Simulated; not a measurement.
**Single-point calculation, with input and output: HfTe2**

System: HfTe2 (slab, 6 atoms in the cell).
Method: DFT, PBE, dispersion d3bj, plane waves, PAW, PAW set soft_1, no spin polarisation.

Figures and captions count atoms from 1; the log counts them from 0 in places.

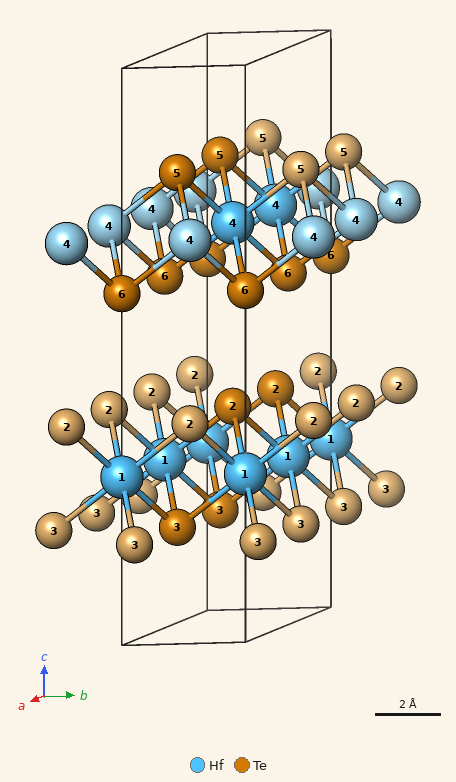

**Figure 1.** The structure (ball-and-stick view of the 2 × 1 repeat of the cell, with the vacuum cut short, seen slightly off an axis; neighbours outside the cell are drawn fainter; atoms are numbered from 1 in the order of the input). An atom can appear more than once, as a periodic image. Near neighbours in the periodic cell (some may lie outside the picture): Hf has 6 Te at 2.88 Å; Te has 3 Hf at 2.88 Å.

Key numbers

| quantity | value |
| --- | --- |
| outcome | converged |
| electrons treated | 116 |
| free energy | −59371.5975 eV |
| Fermi energy | 3.873 eV |
| gap on the k-point mesh | none (metallic) |
| largest force (length of the vector) | 0.087 eV/Å |
| hardware | 2 threads of Arm Neoverse N1, 98 GiB of memory available, shared host |
| wall time | 26 s (CPU time 50 s) |
| peak memory | 0.64 GiB |

Settings chosen away from the usual ones: scf.n_extra_bands set to 8; basis.ecutwfc removed. Spin–orbit coupling is left out, which matters for Hf.

Input file
```yaml
crystal:
  lattice:
    - [3.9048264676, 0.0, 0.0]
    - [-1.9524132338, 3.3816789183, 0.0]
    - [0.0, 0.0, 24.6799808171]
  atoms:
    - { symbol: Hf, position: [0.0, 0.0, 0.2550648338] }
    - { symbol: Te, position: [0.3333333333, 0.6666666667, 0.3277956522] }
    - { symbol: Te, position: [0.6666666667, 0.3333333333, 0.1823340153] }
    - { symbol: Hf, position: [0.3333333333, 0.6666666667, 0.5617907775] }
    - { symbol: Te, position: [0.6666666667, 1.3333333333, 0.634521596] }
    - { symbol: Te, position: [1.0, 1.0, 0.4890599591] }
kpoints:
  mp_grid: { grid: [9, 9, 1] }
hamiltonian:
  xc: pbe
  pseudopotentials: { kind: paw, paw: { folder: soft_1 } }
  dispersion: d3bj
scf:
  occupations: { method: gaussian, width: 0.1 }
  n_extra_bands: 8
output:
  forces: true
  eigenvalues: true
efield:
  axis: 3
  dipole_correction: true
  ramp_width: 0.04
```

Launch command:
```bash
dft run input.yaml --threads 2 --pin off --max-ram 6144MiB --backend cpu --events-out ev --progress --plain --runs-dir out
```

Output
```
scf.n_extra_bands = 8 over 58 filled bands (N_el = 116.0): the run solves 66 bands
Engine: dft, aarch64-unknown-linux-gnu
Pseudopotentials: kind: paw
Pseudopotential: Hf, paw, valence charge 26, recommended cutoff 420 eV (normal), [file]
Pseudopotential: Te, paw, valence charge 16, recommended cutoff 420 eV (normal), [file]
Functional definition: PBE
  parameter kappa = 0.804
  parameter beta = 0.06672455060314922
  exchange = pbe_x(kappa = kappa, mu = beta*pi^2/3)
  correlation = pbe_c(beta = beta)
Crystal: 6 atoms, lattice volume = 325.896 Å³
Basis set: ecut = 420 eV, 6479 PW (Γ), exchange–correlation on 54×54×360 points (8 copies of the dense FFT grid, shifted against one another)
Bands: 66, of which v1, the nominal top of the filled ones, is band 58 counted from 1 (57 counted from 0)
Symmetry: 6 space group operations
k-points: 12 of 81 (time reversal used)
Non-local potential: Hf, projectors of the file, l = 0: 3, l = 1: 2, l = 2: 2, l = 3: 3
Non-local potential: Te, projectors of the file, l = 0: 2, l = 1: 2, l = 2: 2, l = 3: 1
PAW form: soft (Blöchl's): semilocal exchange-correlation on the pseudo side does not see the compensation charge
PAW one-centre angular grid: Hf, 590 points (default); XC on 64 Gauss nodes
PAW one-centre angular grid: Te, 590 points (default); XC on 64 Gauss nodes
Initial density: superposition of atomic densities (neutral atoms: chi_scale 0, normalization atom)
Initial wavefunctions: pseudopotential atomic-orbital guess
Functional: x = pbe(κ = 0.804, μ = 0.2195149727645171), c = pbe(β = 0.06672455060314922)
iter 1 solved again at ethr=1.83e-3 eV; its pass at ethr=3.10e-3 eV (dr2=2.13e0 eV) is discarded
SCF iter   1: F=—  HF=-59372.088528 eV  |F-HF|=—  |Δ(HF+E_count)|=         —  Δρ=2.14e-2  dr2=2.12e0  ethr=1.83e-3  p=-0.000 e·Å  D=-6.01e-9 V/Å  ΔV_dip=0.00 eV  dr2_dipole=3.98e-10  V_vac-E_F(+/−)=5.56/5.56 eV  ⟨swp⟩=1.0  Hψ=3898  notcnv=0
efield: sawtooth ramp at fractional position 0.8884 (placed from the atoms, in the widest stretch of the axis that holds none; the zero of the levels goes with the place), width 0.0400; the density the first Hamiltonian is built on has a dipole p = -0.000 e·Å; the dipole correction subtracts the counter field D = -6.01e-9 V/Å, which shifts the + side's vacuum level by +0.00 eV against the − side's; the planar-averaged density in the ramp window peaks in size at 3.9e-6 e/Å³
preconditioner: auto → LDOS  [metal: Δε(μ)=0.073 eV  Ē_g=10.369 eV  σ=0.100 eV  W_gap=0.35  n_scr=84 (ndim 8)  ℏωp=15.9 eV  f_vac=0.429  D(μ)=1.42/eV (n_scr^D=6)  β→1.0]
SCF iter   2: F=—  HF=-59372.046941 eV  |F-HF|=—  |Δ(HF+E_count)|=   4.16e-2  Δρ=1.50e-2  dr2=1.21e0  ethr=1.83e-3  p=0.000 e·Å  D=1.96e-5 V/Å  ΔV_dip=-0.00 eV  dr2_dipole=2.68e-5  V_vac-E_F(+/−)=4.13/4.13 eV  ⟨swp⟩=4.5  Hψ=1807  notcnv=0  defer=2
SCF iter   3: F=—  HF=-59371.639710 eV  |F-HF|=—  |Δ(HF+E_count)|=   4.07e-1  Δρ=4.67e-3  dr2=9.29e-2  ethr=1.05e-3  p=0.000 e·Å  D=1.17e-5 V/Å  ΔV_dip=-0.00 eV  dr2_dipole=1.78e-6  V_vac-E_F(+/−)=4.84/4.84 eV  ⟨swp⟩=3.0  Hψ=1721  notcnv=0  defer=14
SCF iter   4: F=—  HF=-59371.599807 eV  |F-HF|=—  |Δ(HF+E_count)|=   3.99e-2  Δρ=1.59e-3  dr2=9.72e-3  ethr=8.01e-5  p=-0.000 e·Å  D=-9.90e-6 V/Å  ΔV_dip=0.00 eV  dr2_dipole=1.56e-7  V_vac-E_F(+/−)=4.80/4.80 eV  ⟨swp⟩=2.0  Hψ=1594  notcnv=0  defer=24
SCF iter   5: F=—  HF=-59371.597219 eV  |F-HF|=—  |Δ(HF+E_count)|=   2.59e-3  Δρ=4.46e-4  dr2=7.01e-4  ethr=8.38e-6  p=-0.000 e·Å  D=-3.63e-7 V/Å  ΔV_dip=0.00 eV  dr2_dipole=7.47e-8  V_vac-E_F(+/−)=4.74/4.74 eV  ⟨swp⟩=2.8  Hψ=1459  notcnv=0  defer=24
SCF iter   6: F=—  HF=-59371.597410 eV  |F-HF|=—  |Δ(HF+E_count)|=   1.91e-4  Δρ=1.38e-4  dr2=4.14e-5  ethr=6.04e-7  p=-0.000 e·Å  D=-4.46e-6 V/Å  ΔV_dip=0.00 eV  dr2_dipole=1.06e-8  V_vac-E_F(+/−)=4.74/4.74 eV  ⟨swp⟩=2.2  Hψ=1082  notcnv=0  defer=24
SCF iter   7: F=—  HF=-59371.597466 eV  |F-HF|=—  |Δ(HF+E_count)|=   5.64e-5  Δρ=3.94e-5  dr2=2.99e-6  ethr=3.57e-8  p=0.000 e·Å  D=1.40e-6 V/Å  ΔV_dip=-0.00 eV  dr2_dipole=7.12e-10  V_vac-E_F(+/−)=4.74/4.74 eV  ⟨swp⟩=2.0  Hψ=1477  notcnv=0  defer=24
SCF iter   8: F=—  HF=-59371.597471 eV  |F-HF|=—  |Δ(HF+E_count)|=   4.37e-6  Δρ=6.36e-6  dr2=1.86e-7  ethr=2.57e-9  p=-0.000 e·Å  D=-1.91e-6 V/Å  ΔV_dip=0.00 eV  dr2_dipole=8.58e-10  V_vac-E_F(+/−)=4.74/4.74 eV  ⟨swp⟩=2.0  Hψ=1156  notcnv=0  defer=24
SCF iter   9: F=-59371.597471 eV  HF=-59371.597471 eV  |F-HF|=1.91e-9  |Δ(HF+E_count)|=   4.84e-8  Δρ=2.39e-6  dr2=2.43e-8  ethr=8.62e-11  p=0.000 e·Å  D=1.13e-6 V/Å  ΔV_dip=-0.00 eV  dr2_dipole=1.12e-9  V_vac-E_F(+/−)=4.74/4.74 eV  ⟨swp⟩=12.3  Hψ=4068  notcnv=0
SCF 1 converged in 9 iterations: F = -59371.597471 eV  dr2 = 2.43e-8
  greatest PAW one-centre occupation: 0.998 electrons in one spin orbital (limit 2), on the Hf atom at site 3 (counted from 0), in its partial waves of l = 0
SCF converged after 9 iterations
Free energy (F): -59371.597471 eV
Harris-Foulkes:  -59371.597471 eV  (|F-HF|=1.91e-9)
Internal energy: -59371.582417 eV  (E = F + TS)
E sigma→0 (E₀):  -59371.589944 eV
Entropy (-TS):   -0.015054 eV (-2.509 meV/atom)
Fermi energy:    3.873373 eV
Dipole field:    D = 0.000036 V/Å  (p = 0.000066 e·Å, saw-weighted, corrected)
Work function:   Φ+ = 4.7418 eV   Φ− = 4.7427 eV
Levels:          The Fermi level and band energies are counted from a zero that moves with the ramp; work functions are not
--- Per-component energies (eV) ---
  E_band       = -2136.469366
  E_kinetic    = 1500.050281
  E_local      = -97234.333060  (includes V_loc(G=0)·N_el)
  E_nonlocal   = 386.282503
  E_hartree    = 47916.869027
  E_xc         = -1019.684690
  E_vxc        = -913.254668  (∫ρ·V_xc dr)
  E_paw        = -34084.005092  (= ΣΔE_a)
  E_vpaw       = -1708.976796  (= ΣTr[D̂ρ^β])
  E_aug_tail   = 0.000526  (compensation charges beyond the density's cutoff)
  E_efield     = 0.000000  (sawtooth field / dipole correction)
  E_vefield    = 0.000000  (∫n·V_field dr)
  E_ewald      = 23165.316199
  E_disp       = -2.078110  (pairwise vdW)
  E_smearing   = -0.015054  (= −TS)
  E_closure    = -0.000000  (closes the sum)
  Σ components = -59371.597471   (vs F -59371.597471, Δ=0.00e0)
--- Forces (eV/Å), atoms counted from 1 ---
  atom   1  Hf     0.00000000    -0.00000000     0.04199693
  atom   2  Te     0.00000000    -0.00000000     0.08712036
  atom   3  Te     0.00000000     0.00000000     0.02077621
  atom   4  Hf     0.00000000     0.00000000    -0.04199797
  atom   5  Te     0.00000000    -0.00000000    -0.02073993
  atom   6  Te     0.00000000     0.00000000    -0.08714635
  max |Σ_I F_I| component: 9.24e-6 eV/Å
--- Band table (eV; the first three rows and the last of 12) ---
  k-point 0: bands = ["-58.9457", "-58.9456", "-32.4620", "-32.4620", "-32.4620", "-32.4620", "-32.4505", "-32.4505", "-32.4505", "-32.4505", "-32.4411", "-32.4411", "-32.4409", "-32.4409", "-32.4306", "-32.4304", "-32.4286", "-32.4286", "-32.4285", "-32.4285", "-32.4170", "-32.4170", "-27.5308", "-27.5307", "-27.5250", "-27.5250", "-27.5250", "-27.5250", "-8.9138", "-8.9134", "-8.8887", "-8.8887", "-8.8884", "-8.8883", "-8.8735", "-8.8735", "-8.8732", "-8.8732", "-8.8687", "-8.8687", "-8.8684", "-8.8684", "-8.1525", "-8.1068", "-7.1702", "-7.0954", "-0.8577", "-0.5499", "1.9821", "1.9821", "1.9905", "1.9905", "2.0553", "2.7275", "4.3880", "4.3880", "4.4204", "4.4204", "4.7631", "4.9094", "4.9094", "4.9123", "4.9123", "5.0168", "7.7789", "8.0720"]
  k-point 1: bands = ["-58.9455", "-58.9454", "-32.4620", "-32.4619", "-32.4614", "-32.4614", "-32.4506", "-32.4506", "-32.4499", "-32.4499", "-32.4413", "-32.4411", "-32.4410", "-32.4409", "-32.4303", "-32.4301", "-32.4287", "-32.4287", "-32.4285", "-32.4285", "-32.4166", "-32.4166", "-27.5350", "-27.5349", "-27.5279", "-27.5278", "-27.5272", "-27.5271", "-8.9120", "-8.9117", "-8.8899", "-8.8896", "-8.8869", "-8.8866", "-8.8748", "-8.8745", "-8.8732", "-8.8729", "-8.8712", "-8.8709", "-8.8686", "-8.8683", "-8.0172", "-7.9719", "-7.1185", "-7.0475", "-0.6981", "-0.3980", "1.3309", "1.4994", "2.0151", "2.0268", "2.5331", "2.9687", "3.1585", "3.2033", "3.8069", "3.8364", "4.7232", "4.8184", "5.3717", "5.4739", "5.4931", "5.6131", "7.4073", "7.4799"]
  k-point 2: bands = ["-58.9450", "-58.9448", "-32.4620", "-32.4619", "-32.4600", "-32.4600", "-32.4508", "-32.4508", "-32.4484", "-32.4484", "-32.4419", "-32.4418", "-32.4409", "-32.4408", "-32.4298", "-32.4297", "-32.4289", "-32.4288", "-32.4285", "-32.4285", "-32.4157", "-32.4157", "-27.5599", "-27.5598", "-27.5325", "-27.5324", "-27.5205", "-27.5204", "-8.9081", "-8.9078", "-8.8931", "-8.8928", "-8.8839", "-8.8836", "-8.8773", "-8.8770", "-8.8741", "-8.8738", "-8.8727", "-8.8724", "-8.8678", "-8.8675", "-7.6472", "-7.6034", "-6.9779", "-6.9183", "-0.2784", "-0.0315", "0.6873", "0.8325", "1.5639", "1.5941", "2.0376", "2.0571", "2.6710", "2.9314", "3.2345", "3.2693", "4.3624", "4.4407", "5.7510", "5.9883", "6.0185", "6.0545", "7.0947", "7.4013"]
  k-point 11: bands = ["-58.9436", "-58.9435", "-32.4606", "-32.4606", "-32.4586", "-32.4586", "-32.4482", "-32.4482", "-32.4473", "-32.4472", "-32.4425", "-32.4423", "-32.4410", "-32.4410", "-32.4306", "-32.4306", "-32.4288", "-32.4288", "-32.4268", "-32.4268", "-32.4137", "-32.4137", "-27.5822", "-27.5822", "-27.5821", "-27.5821", "-27.5030", "-27.5030", "-8.9007", "-8.9004", "-8.9004", "-8.9001", "-8.8769", "-8.8768", "-8.8766", "-8.8765", "-8.8752", "-8.8752", "-8.8749", "-8.8749", "-8.8689", "-8.8686", "-6.5184", "-6.5184", "-6.5074", "-6.5074", "-0.3360", "-0.3360", "0.1690", "0.2302", "0.2302", "0.2731", "1.2748", "1.2748", "1.6780", "1.6886", "1.7134", "1.7134", "5.6033", "5.6033", "5.8830", "5.9940", "5.9940", "6.0903", "7.5960", "7.7914"]
```

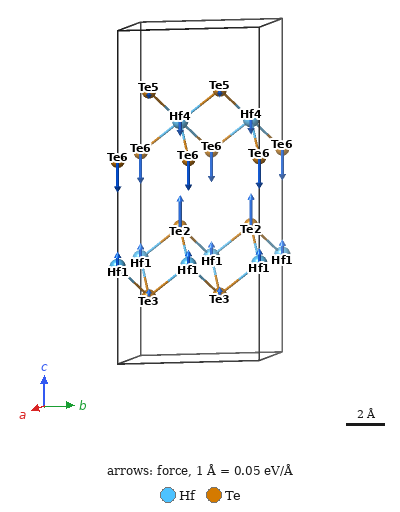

**Figure 2.** Forces on the atoms as blue arrows (ball-and-stick view of the 1 × 2 repeat of the cell, with the vacuum cut short, seen slightly off an axis; atoms are numbered from 1 in the order of the input). The largest act on Te2, Te6 (0.09 eV/Å); Hf1, Hf4 (0.04 eV/Å). The geometry is not a stationary point of this energy.

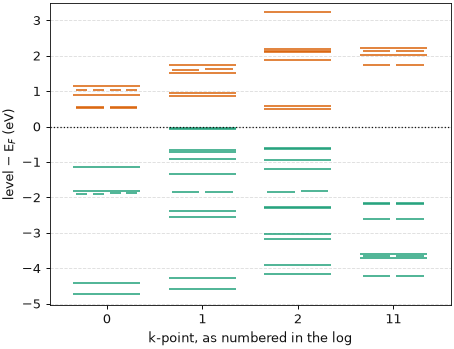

**Figure 3.** Kohn–Sham levels near the Fermi level (dotted) at the few k-points that the log prints; levels within 0.02 eV of each other stand side by side. The system is metallic on the full mesh.
